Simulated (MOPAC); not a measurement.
# doublet C3H9AsSi+ at AM1 (COSMO dichloromethane)

Wanted: a geometry optimisation of doublet C3H9AsSi+. 

Program for the calculation: MOPAC 23.2.5.

8 further runs of the same task are left out: 3 that didn't finish, 5 set aside as unsound or not needed.

## (1) The system as given

The species is C3H9AsSi+ (14 atoms), meant as a doublet with charge +1. SMILES of the parent species: `C[C@@H]1[SiH2]C[As@H]1`. Geometry: a GFN2-xTB relaxation, a rough one for these elements and not checked as a minimum. That shape belongs to the parent species and isn't relaxed for this state. The run starts from this shape.

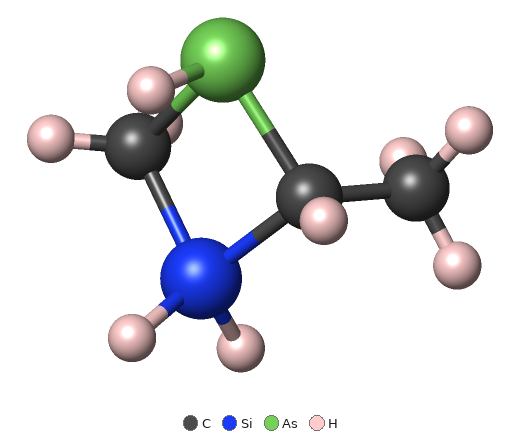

The structure, seen from a chosen angle (carbon dark grey, silicon blue, arsenic green, hydrogen pink).

## (2) A geometry optimisation at AM1 (COSMO dichloromethane)

Input file mol.sdf:

```

     RDKit          3D

 14 14  0  0  0  0  0  0  0  0999 V2000
   -1.6251   -0.9987    0.1485 C   0  0  0  0  0  0  0  0  0  0  0  0
   -0.7963    0.2610    0.3593 C   0  0  2  0  0  0  0  0  0  0  0  0
    0.4008    0.6934   -1.0716 Si  0  0  0  0  0  4  0  0  0  0  0  0
    1.8199   -0.0491   -0.0363 C   0  0  0  0  0  0  0  0  0  0  0  0
    0.7305   -0.0553    1.6449 As  0  0  0  0  0  3  0  0  0  0  0  0
   -2.3595   -0.8596   -0.6458 H   0  0  0  0  0  0  0  0  0  0  0  0
   -0.9835   -1.8371   -0.1287 H   0  0  0  0  0  0  0  0  0  0  0  0
   -2.1575   -1.2718    1.0621 H   0  0  0  0  0  0  0  0  0  0  0  0
   -1.4487    1.0776    0.6759 H   0  0  0  0  0  0  0  0  0  0  0  0
    0.5473    2.1424   -1.2538 H   0  0  0  0  0  0  0  0  0  0  0  0
    0.1182    0.0180   -2.3455 H   0  0  0  0  0  0  0  0  0  0  0  0
    2.0774   -1.0688   -0.3252 H   0  0  0  0  0  0  0  0  0  0  0  0
    2.7430    0.5230    0.0253 H   0  0  0  0  0  0  0  0  0  0  0  0
    0.9334    1.4250    1.8908 H   0  0  0  0  0  0  0  0  0  0  0  0
  2  1  1  0
  3  2  1  0
  4  3  1  0
  5  4  1  0
  5  2  1  0
  6  1  1  0
  7  1  1  0
  8  1  1  0
  2  9  1  1
 10  3  1  0
 11  3  1  0
 12  4  1  0
 13  4  1  0
 14  5  1  0
M  END
$$$$
```

Input file run.mop:

```
AM1 EPS=8.93 CYCLES=200 RHF CHARGE=1 DOUBLET GNORM=0.1 AUX(PRECISION=6) THREADS=1


C  -1.62510 1 -0.99870 1  0.14850 1
C  -0.79630 1  0.26100 1  0.35930 1
Si  0.40080 1  0.69340 1 -1.07160 1
C   1.81990 1 -0.04910 1 -0.03630 1
As  0.73050 1 -0.05530 1  1.64490 1
H  -2.35950 1 -0.85960 1 -0.64580 1
H  -0.98350 1 -1.83710 1 -0.12870 1
H  -2.15750 1 -1.27180 1  1.06210 1
H  -1.44870 1  1.07760 1  0.67590 1
H   0.54730 1  2.14240 1 -1.25380 1
H   0.11820 1  0.01800 1 -2.34550 1
H   2.07740 1 -1.06880 1 -0.32520 1
H   2.74300 1  0.52300 1  0.02530 1
H   0.93340 1  1.42500 1  1.89080 1
```

The run is started by

```bash
$ obabel mol.sdf -omop -xk "AM1 EPS=8.93 CYCLES=200 RHF CHARGE=1 DOUBLET GNORM=0.1 AUX(PRECISION=6) THREADS=1" -O run.mop
$ mopac run.mop
```

run.out:

```text
MOPAC v23.2.5
AM1 CALCULATION RESULTS
[...]
 *  GNORM      - EXIT WHEN GRADIENT NORM DROPS BELOW 0.100
[...]
           Empirical Formula: C3 H9 Si As  =    14 atoms
      MOLECULAR POINT GROUP   :   C1
[...]
 CYCLE:     1 TIME:   0.047 TIME LEFT:  2.00D  GRAD.:   108.502 HEAT:  163.6669
[...]
 CYCLE:    35 TIME:   0.367 TIME LEFT:  2.00D  GRAD.:     1.941 HEAT:  151.7288
[...]
     SCF FIELD WAS ACHIEVED
[...]
          FINAL HEAT OF FORMATION =        151.72877 KCAL/MOL =     634.83319 KJ/MOL
          VAN DER WAALS AREA      =        142.24 SQUARE ANGSTROMS
          DIELECTRIC ENERGY       =         -2.27953 EV
          COSMO AREA              =        142.24 SQUARE ANGSTROMS
          COSMO VOLUME            =        141.21 CUBIC ANGSTROMS
          GRADIENT NORM           =          1.94104          =       0.51877 PER ATOM
          IONIZATION POTENTIAL    =         10.160413 EV          STATE:   1 DOUBLET A
          HOMO (SOMO) LUMO (EV)   =      -11.791 ( -6.846) -0.560
          NO. OF FILLED LEVELS    =         14
          AND NO. OF OPEN LEVELS  =          1
          MOLECULAR WEIGHT        =        148.1112         POINT GROUP:  C1
[...]
                             CARTESIAN COORDINATES
   1    C       -1.644576558    -0.892350524     0.128588123
   2    C       -0.743953730     0.264890990     0.402491861
   3   Si        0.376740557     0.553277386    -1.079152930
   4    C        1.818640601     0.094857316     0.025423127
   5   As        0.740955855    -0.069669295     1.554862109
   6    H       -2.409292952    -0.620399625    -0.645692731
   7    H       -1.078150308    -1.779233041    -0.254834510
   8    H       -2.211878879    -1.203518681     1.042319773
   9    H       -1.363117839     1.138922931     0.719789752
  10    H        0.415716768     1.940348792    -1.503823538
  11    H        0.117006283    -0.365172521    -2.170850579
  12    H        2.317683924    -0.846814740    -0.306709775
  13    H        2.631269337     0.853785803     0.091003621
[...]
              NET ATOMIC CHARGES AND DIPOLE CONTRIBUTIONS
  ATOM NO.   TYPE          CHARGE      No. of ELECS.   s-Pop       p-Pop
    1          C          -0.197757        4.1978     1.21565     2.98210
    2          C          -0.768114        4.7681     1.31378     3.45433
    3         Si           1.034936        2.9651     0.82526     2.13980
    4          C          -0.877742        4.8777     1.31815     3.55959
    5         As           1.530206        3.4698     1.55882     1.91097
    6          H           0.101787        0.8982     0.89821
    7          H           0.088748        0.9113     0.91125
    8          H           0.097616        0.9024     0.90238
    9          H           0.175833        0.8242     0.82417
   10          H          -0.173047        1.1730     1.17305
   11          H          -0.169278        1.1693     1.16928
   12          H           0.174489        0.8255     0.82551
[...]
 DIPOLE           X         Y         Z       TOTAL
 POINT-CHG.     1.026    -1.335     2.560     3.064
 HYBRID         0.245     1.041    -0.072     1.072
 SUM            1.270    -0.294     2.488     2.809
[...]
 * JOB ENDED NORMALLY *
[...]
```

Wall time 3.3 s (1 thread of Arm Neoverse N1, shared host).

Steps, from the record of the run:

| step | energy from the first frame kept (eV) | largest force (eV/Å) |
| --- | --- | --- |
| 0 | 0.0000 | 2.4670 |
| 2 | -0.2211 | 1.2934 |
| 4 | -0.3223 | 0.9193 |
| 6 | -0.3601 | 0.3130 |
| 8 | -0.3942 | 0.4373 |
| 10 | -0.4187 | 0.3551 |
| 12 | -0.4357 | 0.2122 |
| 14 | -0.4543 | 0.1956 |
| 16 | -0.4719 | 0.2360 |
| 18 | -0.4838 | 0.1298 |
| 20 | -0.4874 | 0.1449 |
| 22 | -0.4908 | 0.0838 |
| 24 | -0.4969 | 0.0998 |
| 26 | -0.5001 | 0.0646 |
| 28 | -0.5040 | 0.0650 |
| 30 | -0.5169 | 0.0484 |
| 32 | -0.5177 | 0.0461 |
| 34 | -0.5177 | 0.0454 |

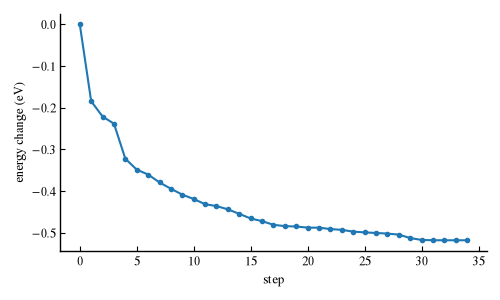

Energy along the run.

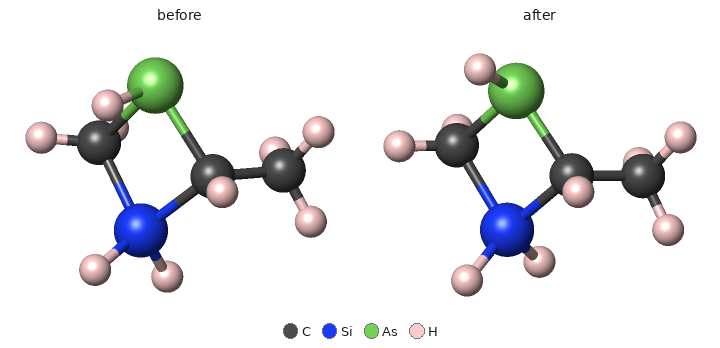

Before and after, at one scale.

After the run. Bond lengths: C1–C2 1.492 Å, C2–Si3 1.880 Å, Si3–C4 1.873 Å, C2–As5 1.909 Å, C4–As5 1.878 Å, C1–H6 1.122 Å, C1–H7 1.120 Å, C1–H8 1.120 Å, C2–H9 1.117 Å, Si3–H10 1.451 Å, Si3–H11 1.450 Å, C4–H12 1.116 Å, C4–H13 1.114 Å, As5–H14 1.464 Å. Some angles: C1–C2–Si3 109.5°, C1–C2–As5 116.4°, Si3–C2–As5 92.2°, C2–Si3–C4 87.5°, Si3–C4–As5 93.4°, C2–As5–C4 86.5°, C1–C2–H9 108.9°, Si3–C2–H9 115.7°, As5–C2–H9 113.4°, C2–C1–H6 110.5°.

## (3) Summary of results

At AM1 (COSMO dichloromethane):

```
         quantity           value
heat of formation  151.7 kcal/mol
```

In words: At the final geometry: Bond lengths: C1–C2 1.492 Å, C2–Si3 1.880 Å, Si3–C4 1.873 Å, C2–As5 1.909 Å, C4–As5 1.878 Å, C1–H6 1.122 Å, C1–H7 1.120 Å, C1–H8 1.120 Å, C2–H9 1.117 Å, Si3–H10 1.451 Å, Si3–H11 1.450 Å, C4–H12 1.116 Å, C4–H13 1.114 Å, As5–H14 1.464 Å. Some angles: C1–C2–Si3 109.5°, C1–C2–As5 116.4°, Si3–C2–As5 92.2°, C2–Si3–C4 87.5°, Si3–C4–As5 93.4°, C2–As5–C4 86.5°, C1–C2–H9 108.9°, Si3–C2–H9 115.7°, As5–C2–H9 113.4°, C2–C1–H6 110.5°. The optimisation stopped short of its gradient threshold. The optimisation took 34 steps and changed the energy by -0.518 eV.
